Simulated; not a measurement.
**CH2OS2···H2O: density, localisation and related maps**

| atom | x (Å) | y (Å) | z (Å) |
| --- | --- | --- | --- |
| H | 0.4779 | -1.1321 | -0.6328 |
| S | 1.2237 | -0.7466 | 0.4410 |
| C | 0.1434 | 0.5827 | 0.8556 |
| S | 0.6316 | 1.5341 | 2.2658 |
| O | -0.8654 | 0.8726 | 0.2649 |
| H | -1.3082 | -0.2720 | -1.2360 |
| O | -1.0650 | -1.0205 | -1.8039 |
| H | 1.7519 | 0.8442 | 2.5365 |
| H | -0.9898 | -0.6624 | -2.6912 |

The reactant side of a reaction path; geometry: PBE0-D4/def2-TZVP.

Level of theory: RKS PBE0-D4/def2-TZVPP.

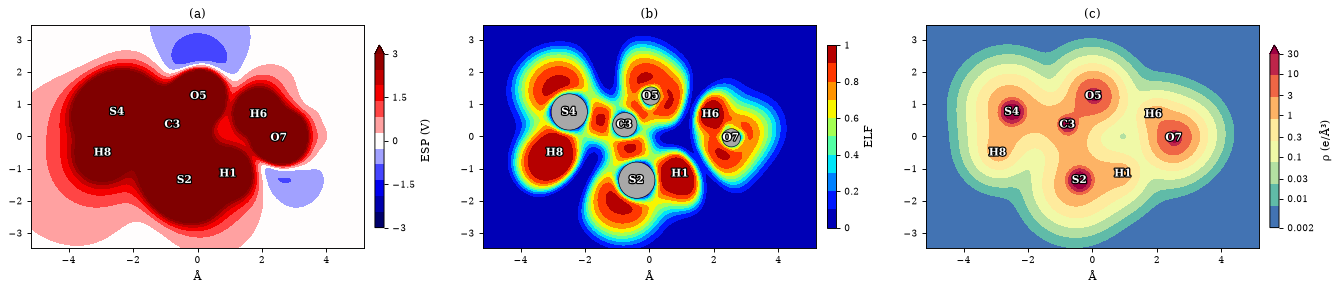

Figure 1. (a) molecular electrostatic potential; (b) electron localisation function; (c) total electron density on the plane of atoms H1, S2 and C3. Grey discs cover the atomic cores in the ELF map.

Question: Describe what can be read from this map.

Answer:
- The section cuts through H, S, C and O sites.
- O5···H6 (1.94 Å): the density falls to about 0.18 e/Å³ on the way; the ELF dips to about 0.10 between them: a closed-shell contact with the geometry of a hydrogen bond.
- C–O (1.20 Å): ρ at the midpoint is about 3.4 e/Å³; the ELF peaks at about 0.85 between the atoms: a short, multiple covalent bond.
- C–S (1.76 Å): the density is about 1.4 e/Å³ at the midpoint; the ELF peaks at about 0.90 between the atoms (localised, covalent bonding).
- O–H (0.97 Å): ρ at the midpoint is about 3.8 e/Å³; the ELF climbs to about 1 towards the hydrogen, as it does in any bond to H: an ordinary covalent bond to hydrogen.
- S–H (1.34 Å): ρ is about 1.5 e/Å³ halfway; the ELF climbs to about 1 towards the hydrogen.
- The ELF also peaks beside S2, O7, S4 and O5, away from the bonds: lone-pair regions.
- Outside the dense part of the complex the potential is most negative (−1.3 V) near O5.

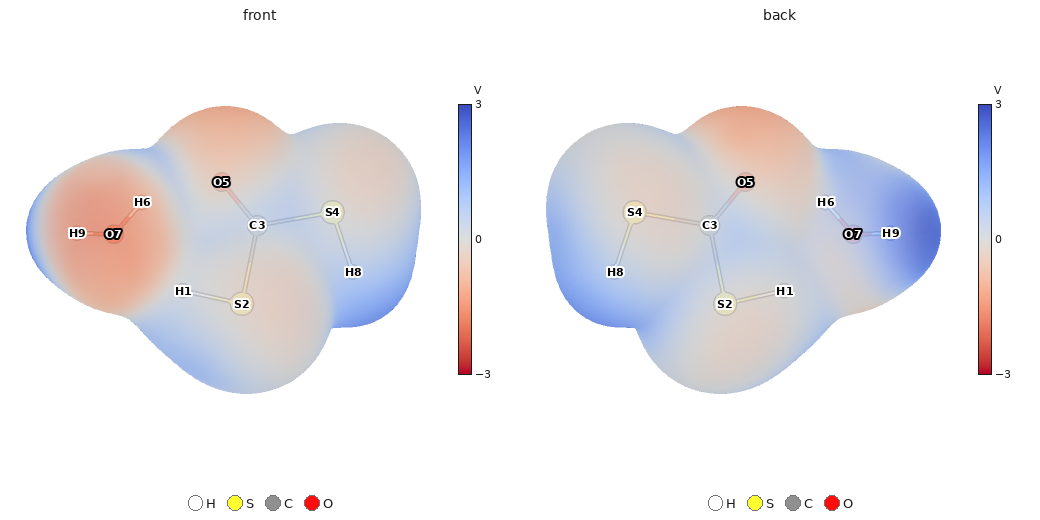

Figure 2. The electrostatic potential painted on the density surface at 0.002 e/bohr³, seen from the front and from behind; red is negative and blue positive.

Question: Which sites attract a positive test charge, and which a negative one?

Answer: A positive charge is drawn to the negative regions and a negative charge to the positive ones. The most negative region (about −1.5 V, or −35 kcal/mol for a unit charge) lies over O7, the most positive (about +2.4 V, or +55 kcal/mol for a unit charge) over H9. O7 is a likely acceptor of a hydrogen bond.

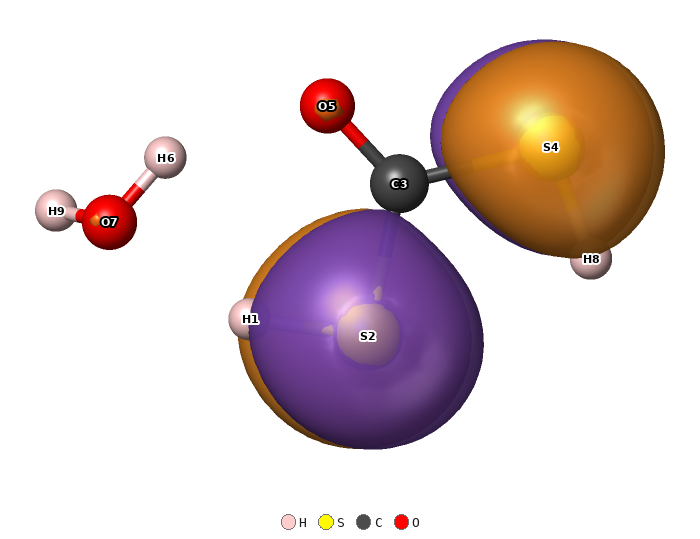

Figure 3. The HOMO at ±0.08 Å⁻³ᐟ² (orange and purple are the two phases), seen across its widest extent.

Question: Describe this orbital and give its energy.

Answer: Its weight (Hirshfeld) is mainly on S2 (about 55 %) and S4 (about 35 %); largely a combination of lone pairs on S2 and S4. Its energy is −7.88 eV.

The PBE0-D4/def2-TZVPP run behind this (9 atoms in its input) needed 2.8 s (wall time) on 4 threads of Arm Neoverse V1. Command: `dft run in.yaml --threads 4 --pin off --events-out ev --progress --plain --max-ram 9574MiB`. The host was shared, and the program was a development build.
